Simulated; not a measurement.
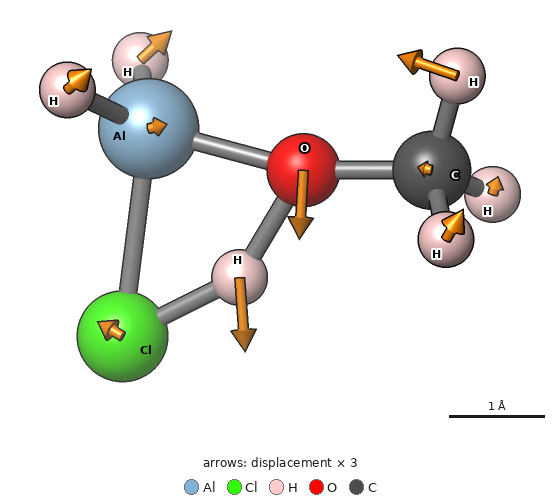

A constrained relaxation of CH$_{6}$AlClO. The starting structure is drawn; orange arrows show the displacements, 3 times their true length. The two geometries are superimposed by the best rigid fit.

A ball-and-stick model, seen from a free direction.

The reaction that was planned forms Al1–O6, Cl2–H5 and breaks Al1–Cl2, H5–O6 (atoms numbered from 1 in input order).

These are results of an electronic-structure code, RKS PBE0-D4/def2-SVP, not measurements. (held fixed: the distance between atoms 1 (Al) and 6 (O), the distance between atoms 2 (Cl) and 5 (H), the distance between atoms 1 (Al) and 2 (Cl), the distance between atoms 5 (H) and 6 (O), counting from 1; force threshold 0.04 eV/Å; at most 150 steps)

### What happened in the run?

The energy falls by 22.7 kJ/mol in 6 geometry steps. Largest force component left free by the constraints: 1.1 eV/Å at the start, 0.018 eV/Å at the end. The atom that moves furthest after the best rigid fit is an H atom (0.27 Å). By element the largest moves are H 0.27 Å, O 0.25 Å, Cl 0.11 Å, Al 0.07 Å, C 0.06 Å. Some distances before and after: Al–H 1.544 → 1.590 Å, C–O 1.409 → 1.400 Å, C–H 1.093 → 1.102 Å. Among the angles between lasting bonds that change: Al–O–C 165.4° → 145.5°, Al–Cl–H 55.1° → 64.1°, Cl–Al–O 84.7° → 80.0°. Cost: 6.5 s on 4 threads of Intel Xeon 6975P-C (shared host).
